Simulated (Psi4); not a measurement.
**Run report: PH3O2, energy and gradient calculation**

PH3O2, SMILES O=[PH2]O, computed with M06-2X/pcseg-1, RKS (Psi4 1.11).

The geometry comes from this level: GFN2-xTB.

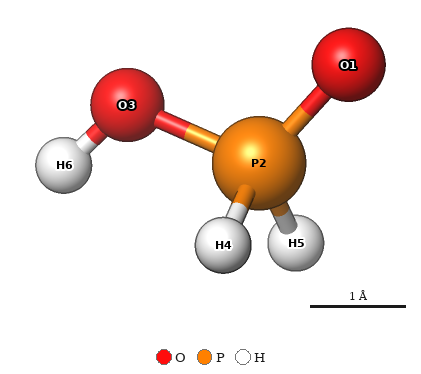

Figure 1. The structure (ball-and-stick view, seen at a tilt; atoms are numbered from 1 in the order of the input). Bond lengths as drawn: H–O 0.96 Å, H–P 1.39 Å and O–P 1.45 to 1.60 Å.

Key numbers:

```json
{"quantity": "outcome", "value": "converged"}
{"quantity": "total energy", "value": "−493.492217 hartree"}
{"quantity": "basis functions", "value": "61"}
{"quantity": "largest force", "value": "2.098 eV/Å"}
{"quantity": "HOMO", "value": "−9.86 eV"}
{"quantity": "LUMO", "value": "1.11 eV"}
{"quantity": "dipole moment", "value": "5.20 D"}
{"quantity": "hardware", "value": "1 thread of AMD EPYC (Zen 5), 24 GiB of memory available, shared host"}
{"quantity": "wall time", "value": "14 s"}
{"quantity": "peak memory", "value": "0.92 GiB"}
```

Input (h3o2p.py):
```python
import psi4

psi4.set_memory('1600 MB')
psi4.set_num_threads(1)
psi4.set_output_file('run.log', False)

mol = psi4.geometry("""
0 1
O     -0.288120    -1.516860    -0.908560
P     -0.161880    -0.180090    -0.371450
O      0.535460    -0.185060     1.066930
H     -1.351280     0.506310    -0.156640
H      0.616170     0.703450    -1.110510
H      0.649650     0.672250     1.480220
symmetry c1
no_reorient
no_com
""")

psi4.set_options({
    'basis': 'pcseg-1',
    'reference': 'rks',
    'puream': True,
    'e_convergence': 1e-09,
    'd_convergence': 1e-08,
    'scf_type': 'pk',
    'dft_radial_points': 99,
    'dft_spherical_points': 590,
})

e_tot, wfn = psi4.gradient("m06-2x", return_wfn=True)
psi4.oeprop(wfn, "DIPOLE", "WIBERG_LOWDIN_INDICES", "LOWDIN_CHARGES")
print('gradient / Eh bohr^-1')
print(e_tot.np.round(6))
print(f'energy = {wfn.energy():.10f} Eh')
```

Launched with:
```bash
python h3o2p.py
```

Output:
```
[-0.00171182 -0.01545265 -0.00668454]
 [-0.00587346  0.00396528 -0.0112481 ]
 [ 0.00873882 -0.00720368 -0.00110485]
 [-0.00498978 -0.00855973  0.00550343]
 [-0.00156642 -0.00872245 -0.00504355]]

    h
    h
    h

    -----------------------------------------------------------------------

    Memory:     1.5 GiB
    Threads:    1
                ecpint, einsums, f̶o̶r̶t̶e̶, gauxc, gcp, g̶d̶m̶a̶, geometric, g̶p̶u̶_̶d̶f̶c̶c̶,
                i̶n̶t̶e̶g̶r̶a̶t̶o̶r̶x̶x̶, i̶p̶i̶, libefp, m̶d̶i̶, m̶p̶2̶d̶, m̶r̶c̶c̶, ooo,
                o̶p̶e̶n̶f̶e̶r̶m̶i̶o̶n̶p̶s̶i̶4̶, pcmsolver, p̶s̶i̶4̶f̶o̶c̶k̶c̶i̶, p̶s̶i̶x̶a̶s̶,
                p̶y̶e̶i̶n̶s̶u̶m̶s̶, r̶e̶s̶p̶, s̶i̶m̶i̶n̶t̶, s̶n̶s̶m̶p̶2̶,
                v̶2̶r̶d̶m̶_̶c̶a̶s̶s̶c̶f̶

gradient() will perform analytic gradient computation.

   => Loading Basis Set <=

    Name: PCSEG-1
    Role: ORBITAL
    Keyword: BASIS

         ---------------------------------------------------------
                                   SCF
                              RKS Reference
                        1 Threads,   1525 MiB Core
         ---------------------------------------------------------

  ==> Geometry <==

    Molecular point group: c1
    Full point group: C1

    Geometry (in Angstrom), charge = 0, multiplicity = 1:

       Center              X                  Y                   Z               Mass
    ------------   -----------------  -----------------  -----------------  -----------------
         O           -0.288120000000    -1.516860000000    -0.908560000000    15.994914619570
         P           -0.161880000000    -0.180090000000    -0.371450000000    30.973761998420
         O            0.535460000000    -0.185060000000     1.066930000000    15.994914619570
         H           -1.351280000000     0.506310000000    -0.156640000000     1.007825032230
         H            0.616170000000     0.703450000000    -1.110510000000     1.007825032230
         H            0.649650000000     0.672250000000     1.480220000000     1.007825032230

  Running in c1 symmetry.

  Rotational constants: A =      0.72783  B =      0.25023  C =      0.19677 [cm^-1]
  Rotational constants: A =  21819.80833  B =   7501.71809  C =   5898.95672 [MHz]
  Nuclear repulsion =  125.548169813697143

  Charge       = 0
  Multiplicity = 1
  Electrons    = 34
  Nalpha       = 17
  Nbeta        = 17

  ==> Algorithm <==

  SCF Algorithm Type is PK.
  DIIS enabled.
  MOM disabled.
  Fractional occupation disabled.
  Guess Type is SAD.
  Energy threshold   = 1.00e-09
  Density threshold  = 1.00e-08
  Integral threshold = 1.00e-12

  ==> Primary Basis <==

  Basis Set: PCSEG-1
    Blend: PCSEG-1
    Number of shells: 29
    Number of basis functions: 61
    Number of Cartesian functions: 64
    Spherical Harmonics?: true
    Max angular momentum: 2

  ==> DFT Potential <==

   => LibXC <=

    Version 7.1.2

   => Composite Functional: M06-2X <=

    Deriv               =              1
    GGA                 =           TRUE
    Meta                =           TRUE

    Exchange Hybrid     =           TRUE
    MP2 Hybrid          =          FALSE

   => Exchange Functionals <=

    1.0000   XC_HYB_MGGA_X_M06_2X

   => Exact (HF) Exchange <=

    0.5400               HF

   => Correlation Functionals <=

    1.0000   XC_MGGA_C_M06_2X

   => LibXC Density Thresholds  <==

    XC_MGGA_C_M06_2X:  1.00E-12
    XC_HYB_MGGA_X_M06_2X:  1.00E-15

   => Molecular Quadrature <=

    Radial Scheme          =       TREUTLER
    Pruning Scheme         =           NONE
    Nuclear Scheme         =       TREUTLER

    Blocking Scheme        =         OCTREE
    BS radius alpha        =              1
    Pruning alpha          =              1
    Radial Points          =             99
    Spherical Points       =            590
    Total Points           =         335462
    Total Blocks           =           2470
    Max Points             =            256
    Max Functions          =             61
    Weights Tolerance      =       1.00E-15

  ==> Integral Setup <==

  Using in-core PK algorithm.
   Calculation information:
      Number of atoms:                   6
      Number of AO shells:              29
      Number of primitives:             63
      Number of atomic orbitals:        64
      Number of basis functions:        61

      Integral cutoff                 1.00e-12
      Number of threads:                 1

  Performing in-core PK
  Using 3577772 doubles for integral storage.
  We computed 92664 shell quartets total.
  Whereas there are 94830 unique shell quartets.

  ==> DiskJK: Disk-Based J/K Matrices <==

    J tasked:                  Yes
    K tasked:                  Yes
    wK tasked:                  No
    Memory [MiB]:              105
    Schwarz Cutoff:          1E-12

  Cached 50.0% of DFT collocation blocks in 0.645 [GiB].

  Minimum eigenvalue in the overlap matrix is 1.2231570002E-02.
  Reciprocal condition number of the overlap matrix is 2.7575066493E-03.
    Using symmetric orthogonalization.

  ==> Pre-Iterations <==

  SCF Guess: Superposition of Atomic Densities via on-the-fly atomic UHF (no occupation information).

   -------------------------
    Irrep   Nso     Nmo
   -------------------------
     A         61      61
   -------------------------
    Total      61      61
   -------------------------

  ==> Iterations <==

                        Total Energy        Delta E     RMS |[F,P]|

   @RKS iter SAD:  -493.32012156267922   -4.93320e+02   0.00000e+00
   @RKS iter   1:  -493.26079496762191    5.93266e-02   1.25685e-02 DIIS/ADIIS
   @RKS iter   2:  -493.02250385214342    2.38291e-01   1.80270e-02 DIIS/ADIIS
   @RKS iter   3:  -493.48812446262292   -4.65621e-01   1.69743e-03 DIIS/ADIIS
   @RKS iter   4:  -493.49125335901289   -3.12890e-03   8.41006e-04 DIIS/ADIIS
   @RKS iter   5:  -493.49220011897398   -9.46760e-04   9.12227e-05 DIIS
   @RKS iter   6:  -493.49221566842249   -1.55494e-05   2.34279e-05 DIIS
   @RKS iter   7:  -493.49221669935065   -1.03093e-06   2.27686e-06 DIIS
   @RKS iter   8:  -493.49221671833612   -1.89855e-08   6.42086e-07 DIIS
   @RKS iter   9:  -493.49221671945173   -1.11561e-09   1.18135e-07 DIIS
   @RKS iter  10:  -493.49221671950704   -5.53086e-11   2.23456e-08 DIIS
   @RKS iter  11:  -493.49221671951119   -4.14957e-12   3.95082e-09 DIIS
  Energy and wave function converged.

  ==> Post-Iterations <==

   Electrons on quadrature grid:
      Ntotal   =   34.0000005697 ; deviation = 5.697e-07

    Orbital Energies [Eh]
    ---------------------

    Doubly Occupied:

       1A    -78.137748     2A    -19.662717     3A    -19.575276
       4A     -6.951907     5A     -5.075376     6A     -5.073481
       7A     -5.073043     8A     -1.202664     9A     -1.103406
      10A     -0.738290    11A     -0.640845    12A     -0.559733
      13A     -0.500291    14A     -0.458611    15A     -0.434443
      16A     -0.383034    17A     -0.362199

    Virtual:

      18A      0.040823    19A      0.080246    20A      0.095437
      21A      0.113041    22A      0.149533    23A      0.226014
      24A      0.334347    25A      0.389401    26A      0.405730
      27A      0.456026    28A      0.489973    29A      0.567210
      30A      0.630356    31A      0.696835    32A      0.820479
      33A      0.871343    34A      0.916301    35A      1.006567
      36A      1.023719    37A      1.067569    38A      1.099382
      39A      1.132294    40A      1.307592    41A      1.476281
      42A      1.653405    43A      1.681890    44A      1.843736
      45A      1.861378    46A      1.875870    47A      2.014925
      48A      2.082656    49A      2.252634    50A      2.312807
      51A      2.385138    52A      2.389070    53A      2.450397
      54A      2.517364    55A      2.555647    56A      2.655681
      57A      2.706890    58A      2.761005    59A      2.945406
      60A      3.113861    61A      3.501753

    Final Occupation by Irrep:
              A
    DOCC [    17 ]
    NA   [    17 ]
    NB   [    17 ]

  @RKS Final Energy:  -493.49221671951119

   => Energetics <=

    Nuclear Repulsion Energy =            125.5481698136971431
    One-Electron Energy =                -929.9945094596954505
    Two-Electron Energy =                 330.8234268431892247
    DFT Exchange-Correlation Energy =     -19.8693039167021475
    Empirical Dispersion Energy =           0.0000000000000000
    VV10 Nonlocal Energy =                  0.0000000000000000
    Total Energy =                       -493.4922167195111911

Computation Completed

Properties will be evaluated at   0.000000,   0.000000,   0.000000 [a0]

Properties computed using the SCF density matrix

 Multipole Moments:

 ------------------------------------------------------------------------------------
     Multipole            Electronic (a.u.)      Nuclear  (a.u.)        Total (a.u.)
 ------------------------------------------------------------------------------------

 L = 1.  Multiply by 2.5417464519 to convert [e a0] to [Debye]
 Dipole X            :          1.0594130           -1.0108901            0.0485229
 Dipole Y            :         29.2592183          -27.2776297            1.9815886
 Dipole Z            :          8.2424083           -7.7322302            0.5101781
 Magnitude           :                                                    2.0467851

 ------------------------------------------------------------------------------------

	total time  =         11 seconds =       0.18 minutes

         ------------------------------------------------------------
                                   SCF GRAD
         ------------------------------------------------------------

  ==> Geometry <==

    Molecular point group: c1
    Full point group: C1

    Geometry (in Angstrom), charge = 0, multiplicity = 1:

       Center              X                  Y                   Z               Mass
    ------------   -----------------  -----------------  -----------------  -----------------
         O           -0.288120000000    -1.516860000000    -0.908560000000    15.994914619570
         P           -0.161880000000    -0.180090000000    -0.371450000000    30.973761998420
         O            0.535460000000    -0.185060000000     1.066930000000    15.994914619570
         H           -1.351280000000     0.506310000000    -0.156640000000     1.007825032230
         H            0.616170000000     0.703450000000    -1.110510000000     1.007825032230
         H            0.649650000000     0.672250000000     1.480220000000     1.007825032230

  Nuclear repulsion =  125.548169813697143

  ==> Basis Set <==

  Basis Set: PCSEG-1
    Blend: PCSEG-1
    Number of shells: 29
    Number of basis functions: 61
    Number of Cartesian functions: 64
    Spherical Harmonics?: true
    Max angular momentum: 2

  ==> DirectJKGrad: Integral-Direct SCF Gradients <==

    Gradient:                    1
    J tasked:                  Yes
    K tasked:                  Yes
    wK tasked:                  No
    Integrals threads:           1
    Schwarz Cutoff:          1E-12

  ==> DFT Potential <==

   => LibXC <=

    Version 7.1.2

   => Composite Functional: M06-2X <=

    Deriv               =              1
    GGA                 =           TRUE
    Meta                =           TRUE

    Exchange Hybrid     =           TRUE
    MP2 Hybrid          =          FALSE

   => Exchange Functionals <=

    1.0000   XC_HYB_MGGA_X_M06_2X

   => Exact (HF) Exchange <=

    0.5400               HF

   => Correlation Functionals <=

    1.0000   XC_MGGA_C_M06_2X

   => LibXC Density Thresholds  <==

    XC_MGGA_C_M06_2X:  1.00E-12
    XC_HYB_MGGA_X_M06_2X:  1.00E-15

   => Molecular Quadrature <=

    Radial Scheme          =       TREUTLER
    Pruning Scheme         =           NONE
    Nuclear Scheme         =       TREUTLER

    Blocking Scheme        =         OCTREE
    BS radius alpha        =              1
    Pruning alpha          =              1
    Radial Points          =             99
    Spherical Points       =            590
    Total Points           =         335462
    Total Blocks           =           2470
    Max Points             =            256
    Max Functions          =             61
    Weights Tolerance      =       1.00E-15

  -Total Gradient:
     Atom            X                  Y                   Z
    ------   -----------------  -----------------  -----------------
       1        0.005418110652     0.035912302858     0.018597190662
       2       -0.001711823774    -0.015452647718    -0.006684536865
       3       -0.005873458277     0.003965284267    -0.011248095813
       4        0.008738815398    -0.007203683248    -0.001104851659
       5       -0.004989780622    -0.008559734949     0.005503428290
       6       -0.001566423431    -0.008722451038    -0.005043550697

	total time  =          2 seconds =       0.03 minutes

Properties will be evaluated at   0.000000,   0.000000,   0.000000 [a0]
OEProp: No title given, name of density matrix used for the following properties is 'SCF density'

 Multipole Moments:

 ------------------------------------------------------------------------------------
     Multipole            Electronic (a.u.)      Nuclear  (a.u.)        Total (a.u.)
 ------------------------------------------------------------------------------------

 L = 1.  Multiply by 2.5417464519 to convert [e a0] to [Debye]
 Dipole X            :          1.0594130           -1.0108901            0.0485229
 Dipole Y            :         29.2592183          -27.2776297            1.9815886
 Dipole Z            :          8.2424083           -7.7322302            0.5101781
 Magnitude           :                                                    2.0467851

 ------------------------------------------------------------------------------------
  Lowdin Charges: (a.u.)
   Center  Symbol    Alpha    Beta     Spin     Total
       1     O     4.27501  4.27501  0.00000 -0.55002
       2     P     7.04550  7.04550  0.00000  0.90899
       3     O     4.17537  4.17537  0.00000 -0.35073
       4     H     0.54190  0.54190  0.00000 -0.08379
       5     H     0.54188  0.54188  0.00000 -0.08377
       6     H     0.42034  0.42034  0.00000  0.15931

  Total alpha = 17.00000, Total beta = 17.00000, Total charge = -0.00000

  Wiberg Bond Indices using Orthogonal Lowdin Orbitals:

  Irrep: 1 Size: 6 x 6

                 1                   2                   3                   4                   5

    1     0.00000000000000     2.07055148832574     0.06870862089551     0.05844108368694     0.05844221334055
    2     2.07055148832574     0.00000000000000     1.21968762561723     0.92059675385731     0.92059100539822
    3     0.06870862089551     1.21968762561723     0.00000000000000     0.03629857939543     0.03629644343326
    4     0.05844108368694     0.92059675385731     0.03629857939543     0.00000000000000     0.02547173128987
    5     0.05844221334055     0.92059100539822     0.03629644343326     0.02547173128987     0.00000000000000
    6     0.01349318223876     0.06253266718460     1.05011608469630     0.00581461061844     0.00580728167841

                 6

    1     0.01349318223876
    2     0.06253266718460
    3     1.05011608469630
    4     0.00581461061844
    5     0.00580728167841
    6     0.00000000000000

  Atomic Valences:

 #  #
 Irrep: 1
      1:    2.269636588487490
      2:    5.193959540383100
      3:    2.411107354037729
      4:    1.046622758847994
      5:    1.046608675140321
      6:    1.137763826416511
```

Standard output:
```
gradient / Eh bohr^-1
[[ 0.005418  0.035912  0.018597]
 [-0.001712 -0.015453 -0.006685]
 [-0.005873  0.003965 -0.011248]
 [ 0.008739 -0.007204 -0.001105]
 [-0.00499  -0.00856   0.005503]
 [-0.001566 -0.008722 -0.005044]]
energy = -493.4922167195 Eh
```

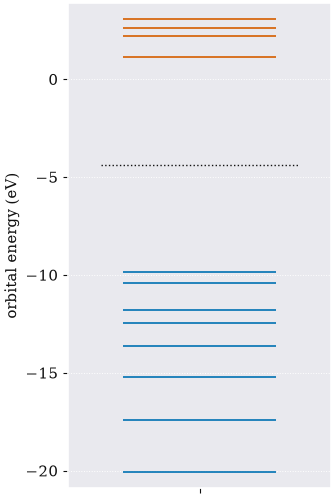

Figure 2. Orbital energies near the frontier; the dotted line parts filled from empty levels, and levels within 0.02 eV of each other stand side by side. Highest filled −9.86 eV, lowest empty 1.11 eV, 10.97 eV apart.
